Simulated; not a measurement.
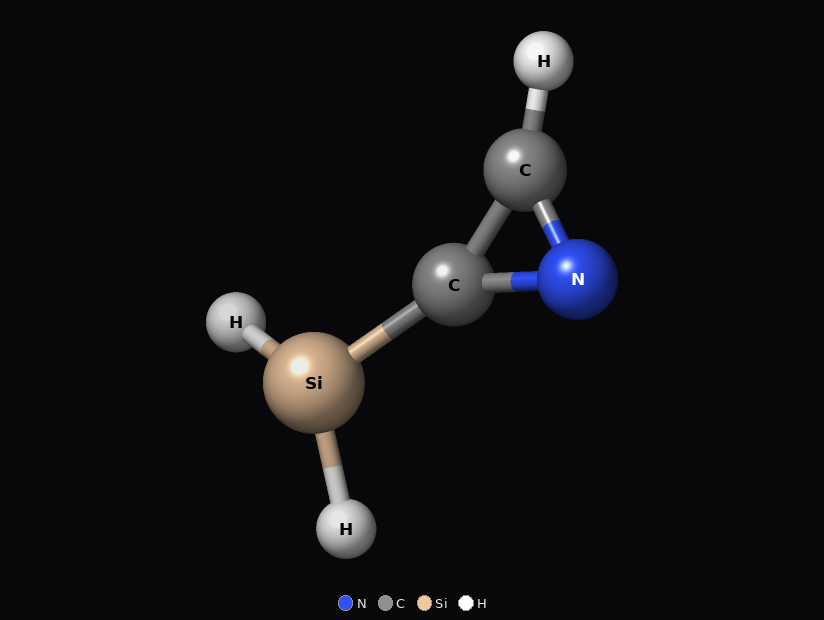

The computed structure is the end point of a PBE-D4/def2-SVP optimisation. No frequency run is at hand to confirm it as a minimum. Method: RKS PBE-D4/def2-SVP.

What is the dipole moment?

2.26 D.

Estimate the dispersion correction.

−13.8 kJ/mol.

The run behind this (7 atoms in its input) took 19 s of wall time on 2 threads of Arm Neoverse V2. The host was shared, so the time is rough. The program was a development build.
